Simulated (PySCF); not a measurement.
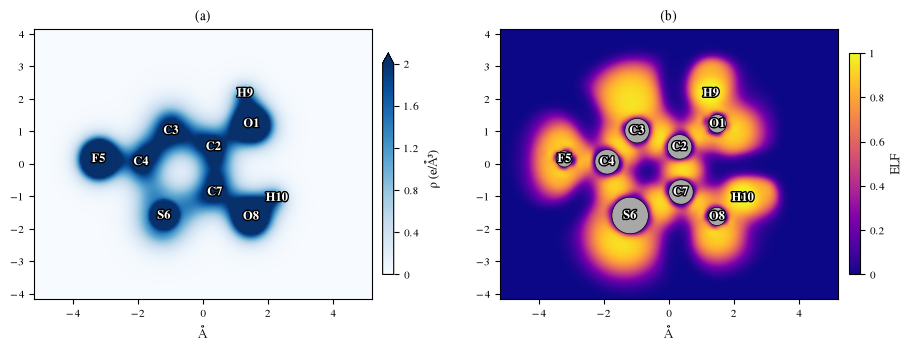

Figure 1: C4H2FO2S (SMILES Oc1[c]c(F)sc1O) (doublet). (a) total electron density; (b) ELF on the molecular plane. Grey discs cover the atomic cores in the ELF map.

Geometry: GFN2-xTB.

All numbers below come from UKS B3LYP, pcH-1 on C F H O S, non-relativistic, mean-field spin-orbit, GIAO (PySCF).

Input file:

```
{"job": {"kind": "epr", "basis": "pcH-1"}, "charge": 0, "multiplicity": 2}
O     -1.146795     1.560022    -0.114942
C     -0.199143     0.586942    -0.038695
C      1.190422     0.735963    -0.140693
C      1.848987    -0.412527    -0.009144
F      3.147883    -0.646047     0.036592
S      0.752794    -1.838516     0.087138
C     -0.580351    -0.735516     0.166872
O     -1.841129    -1.195580     0.162996
H     -0.716040     2.390595    -0.347099
H     -2.447747    -0.440681     0.174447
```

Launched as:

```sh
OMP_NUM_THREADS=1 python probes_run.py task.json out
```

Question: Describe what can be read from this map.

Answer: The section cuts through O, C, F, S and H sites. C–F (1.32 Å): the density is about 2.4 e/Å³ at the midpoint; the ELF peaks at about 0.85 between the atoms, as expected for a shared but strongly polarised pair. C–C (1.33 Å): ρ is about 2.3 e/Å³ halfway; the ELF peaks at about 0.90 between the atoms (a multiple bond). C–O (1.34 Å): ρ at the midpoint is about 2.4 e/Å³; the ELF peaks at about 0.90 between the atoms (a polar covalent bond). C–S (1.73 Å): ρ is about 1.4 e/Å³ halfway; the ELF peaks at about 0.95 between the atoms (localised, covalent bonding). O–H (0.96 Å): the density is about 3.8 e/Å³ at the midpoint; the ELF climbs to about 1 towards the hydrogen, as it does in any bond to H; an ordinary covalent bond to hydrogen. The ELF also peaks beside S6, O8, F5, O1 and C3, away from the bonds: non-bonding electrons, paired or unpaired.

Time and hardware: the PySCF run behind this (10 atoms in its input) needed 72 s on one thread of Arm Neoverse V1, with a peak memory of 0.8 GiB. The host was shared with other jobs.
